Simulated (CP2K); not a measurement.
# TiO2 (titanium dioxide): HF/3-21G

What is the vertical singlet–triplet gap of TiO2 (titanium dioxide) at HF/3-21G? 

The results are computed with CP2K 2026.2.

12 further runs of the same task are left out: 9 that didn't finish, 3 set aside as unsound or not needed.

### Step 1. Starting point

The species is TiO2 (3 atoms), meant as a singlet with charge 0. SMILES: `[O]=[Ti]=[O]`. The shape is that of a PBE0-D4/def2-TZVP optimisation.

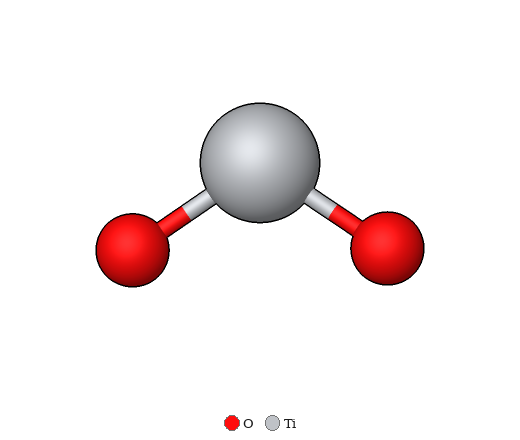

Viewed from a chosen angle; oxygen red, titanium light grey.

### Step 2. The energy at HF/3-21G

molecule.xyz reads:

```xyz
3

O      0.921000     0.928800     0.444600
Ti     0.135000    -0.492000     0.331600
O     -1.056100    -0.436800    -0.776200
```

mol.inp reads:

```
&GLOBAL
  PROJECT mol
  RUN_TYPE ENERGY
  PRINT_LEVEL MEDIUM
&END GLOBAL
&FORCE_EVAL
  METHOD QS
  &DFT
    BASIS_SET_FILE_NAME ./3_21g.basis
    POTENTIAL_FILE_NAME POTENTIAL
    &QS
      METHOD GAPW
      EPS_DEFAULT 1.0E-10
    &END QS
    &MGRID
      CUTOFF 280
      REL_CUTOFF 50
      NGRIDS 4
    &END MGRID
    &POISSON
      PERIODIC NONE
      POISSON_SOLVER MULTIPOLE
    &END POISSON
    &SCF
      SCF_GUESS ATOMIC
      EPS_SCF 1.0E-06
      MAX_SCF 40
      &OT
        MINIMIZER DIIS
        PRECONDITIONER FULL_ALL
      &END OT
      &OUTER_SCF
        EPS_SCF 1.0E-06
        MAX_SCF 10
      &END OUTER_SCF
    &END SCF
    &XC
      &XC_FUNCTIONAL NONE
      &END XC_FUNCTIONAL
      &HF
        FRACTION 1
        &SCREENING
          EPS_SCHWARZ 1.0E-10
        &END SCREENING
        &MEMORY
          MAX_MEMORY 1050
        &END MEMORY
      &END HF
    &END XC
    &PRINT
      &MOMENTS
        PERIODIC F
        REFERENCE COM
        MAX_MOMENT 1
      &END MOMENTS
      &MO_CUBES
        NLUMO 3
        NHOMO -1
        WRITE_CUBE F
      &END MO_CUBES
      &LOWDIN ON
      &END LOWDIN
      &HIRSHFELD OFF
      &END HIRSHFELD
    &END PRINT
  &END DFT
  &SUBSYS
    &CELL
      ABC 9 8.4 8.2
      PERIODIC NONE
    &END CELL
    &TOPOLOGY
      COORD_FILE_NAME molecule.xyz
      COORD_FILE_FORMAT XYZ
      &CENTER_COORDINATES
      &END CENTER_COORDINATES
    &END TOPOLOGY
    &KIND O
      BASIS_SET 3-21G
      POTENTIAL ALL
      LEBEDEV_GRID 194
      RADIAL_GRID 100
    &END KIND
    &KIND Ti
      BASIS_SET 3-21G
      POTENTIAL ALL
      LEBEDEV_GRID 194
      RADIAL_GRID 100
    &END KIND
  &END SUBSYS
&END FORCE_EVAL
```

On the command line:

```
$ OMP_NUM_THREADS=1 cp2k.psmp -i mol.inp -o mol.out
```

The program printed, shortened:

```text
CP2K| version string:                                       CP2K version 2026.2
[...]
 GLOBAL| Method name                                                        CP2K
[...]
 GLOBAL| Run type                                                         ENERGY
[...]
 DFT| Spin restricted Kohn-Sham (RKS) calculation                            RKS
 DFT| Multiplicity                                                             1
[...]
 DFT| Charge                                                                   0
[...]
 QS| Method:                                                                GAPW
[...]
 QS| Density cutoff [a.u.]:                                                140.0
[...]
 QS| Relative density cutoff [a.u.]:                                        25.0
[...]
                             - Atoms:                                          3
[...]
                             - Spherical basis functions:                     45
[...]
 Number of electrons:                                                         38
[...]
     1 OT DIIS     0.15E+00    0.7     0.71412818      -940.9284238080 -9.41E+02
[...]
    18 OT DIIS     0.15E+00    0.2     0.00000070      -993.1262610704 -1.28E-09
  *** SCF run converged in    18 steps ***
[...]
  Overlap energy of the core charge distribution:               0.00000000136273
  Self energy of the core charge distribution:               -505.11992260983453
  Core Hamiltonian energy:                                   -518.02960279085596
  Hartree energy:                                              93.29302526405462
  Exchange-correlation energy:                                  0.00000000000000
  Hartree-Fock Exchange energy:                               -57.32041244145742
[...]
                     Mulliken Population Analysis
 #  Atom  Element  Kind  Atomic population                           Net charge
       1     O        1          8.681767                             -0.681767
       2     Ti       2         20.636754                              1.363246
       3     O        1          8.681479                             -0.681479
 # Total charge                             38.000000                  0.000000
[...]
  Dipole moment [Debye]
    X=  0.1728005E+01 Y= -0.6316952E+01 Z=  0.4262896E+01  Total=      7.8142287
[...]
 WARNING : did not converge in ot_eigensolver
 number of iterations          299  exceeded maximum
 current gradient / target gradient   1.2101101189808336E-005  /    1.0000000000000001E-005
[...]
 HOMO - LUMO gap [eV] :    9.651604
 ENERGY| Total FORCE_EVAL ( QS ) energy [hartree]           -993.126261070443320
[...]
```

Run time: 11 s. Hardware: 1 thread of Arm Neoverse V2, shared host; peak memory 0.4 GiB.

### Step 3. The triplet, same level

molecule.inp reads:

```
&global
  project_name molecule
  run_type ENERGY
  print_level MEDIUM
&end global

&force_eval
  method Quickstep
  &dft
    basis_set_file_name ./3_21g.basis
    potential_file_name POTENTIAL
    charge 0
    multiplicity 3
    spin_polarized T
    &qs
      method GAPW
      eps_default 1.0E-10
    &end qs
    &mgrid
      cutoff 280
      rel_cutoff 50
      ngrids 4
    &end mgrid
    &poisson
      periodic NONE
      poisson_solver MULTIPOLE
    &end poisson
    &scf
      scf_guess ATOMIC
      eps_scf 1.0E-07
      max_scf 150
      added_mos 10
      &diagonalization
        algorithm STANDARD
      &end diagonalization
      &mixing
        method DIRECT_P_MIXING
        alpha 0.4
      &end mixing
    &end scf
    &xc
      &xc_functional NONE
      &end xc_functional
      &hf
        fraction 1
        &screening
          eps_schwarz 1.0E-10
          screen_on_initial_p F
        &end screening
        &interaction_potential
          potential_type COULOMB
        &end interaction_potential
        &memory
          max_memory 1050
        &end memory
      &end hf
    &end xc
    &print
      &moments
        periodic F
        reference COM
        max_moment 1
      &end moments
      &mo ON
        energies T
        occupation_numbers T
        ndigits 6
        &each
          qs_scf 0
        &end each
        add_last NUMERIC
      &end mo
      &lowdin ON
      &end lowdin
      &hirshfeld OFF
      &end hirshfeld
      &mo_molden ON
        ndigits 8
      &end mo_molden
    &end print
  &end dft
  &subsys
    &cell
      abc [angstrom] 9 8.4 8.2
      periodic NONE
    &end cell
    &coord
      O      0.921000     0.928800     0.444600
      Ti     0.135000    -0.492000     0.331600
      O     -1.056100    -0.436800    -0.776200
    &end coord
    &topology
      &center_coordinates
      &end center_coordinates
    &end topology
    &kind O
      basis_set 3-21G
      potential ALL
      lebedev_grid 194
      radial_grid 100
    &end kind
    &kind Ti
      basis_set 3-21G
      potential ALL
      lebedev_grid 194
      radial_grid 100
    &end kind
  &end subsys
&end force_eval
```

On the command line:

```
$ OMP_NUM_THREADS=1 cp2k.psmp -i molecule.inp > molecule.out 2>&1
```

The program printed, shortened:

```text
CP2K| version string:                                       CP2K version 2026.2
[...]
 GLOBAL| Method name                                                        CP2K
[...]
 GLOBAL| Run type                                                         ENERGY
[...]
 DFT| Spin unrestricted (spin-polarized) Kohn-Sham calculation               UKS
 DFT| Multiplicity                                                             3
[...]
 DFT| Charge                                                                   0
[...]
 QS| Method:                                                                GAPW
[...]
 QS| Density cutoff [a.u.]:                                                140.0
[...]
 QS| Relative density cutoff [a.u.]:                                        25.0
[...]
                             - Atoms:                                          3
[...]
                             - Spherical basis functions:                     45
[...]
 Number of electrons:                                                         20
[...]
     1 P_Mix/Diag. 0.40E+00    0.8     0.57113752      -992.6599683210 -9.93E+02
[...]
    59 DIIS/Diag.  0.67E-06    0.2     0.00000008      -993.1125825207 -1.71E-12
  *** SCF run converged in    59 steps ***
[...]
  Overlap energy of the core charge distribution:               0.00000000136273
  Self energy of the core charge distribution:               -505.11992260983453
  Core Hamiltonian energy:                                   -517.96265687189907
  Hartree energy:                                              93.18587431283274
  Exchange-correlation energy:                                  0.00000000000000
  Hartree-Fock Exchange energy:                               -57.34022390653981
[...]
  Ideal and single determinant S**2 :                    2.000000       2.366563
[...]
                     Mulliken Population Analysis
 #  Atom  Element  Kind  Atomic population (alpha,beta) Net charge  Spin moment
       1     O        1         4.667489     3.784041    -0.451531     0.883448
       2     Ti       2        10.664922    10.430926     0.904152     0.233996
       3     O        1         4.667589     3.785032    -0.452622     0.882557
 # Total charge and spin       20.000000    18.000000     0.000000     2.000000
[...]
  Dipole moment [Debye]
    X=  0.4324074E+00 Y= -0.1539158E+01 Z=  0.1037030E+01  Total=      1.9056268
 ENERGY| Total FORCE_EVAL ( QS ) energy [hartree]           -993.112582520738556
[...]
```

It took 15 s on 1 thread of Arm Neoverse V2, shared host; peak memory 0.41 GiB.

### Step 4. What came out

At HF/3-21G:

| quantity | value |
| --- | --- |
| singlet: total energy | -993.12626 Eh |
| singlet: dipole moment | 7.81 D |
| singlet: HOMO energy | -10.19 eV |
| singlet: LUMO energy | -0.54 eV |
| singlet: HOMO–LUMO gap | 9.65 eV |
| triplet: total energy | -993.11258 Eh |
| triplet: dipole moment | 1.91 D |
| triplet: HOMO energy (highest over α and β) | -6.89 eV |
| triplet: LUMO energy (lowest over α and β) | 0.40 eV |
| triplet: ⟨S²⟩ | 2.367 |
| vertical energy of the triplet above the singlet | 0.372 eV |

At this shape the triplet lies 0.37 eV (35.9 kJ/mol) above the singlet. ⟨S²⟩ (triplet) is 2.37 where a pure triplet has 2.00: the reference is spin-contaminated.
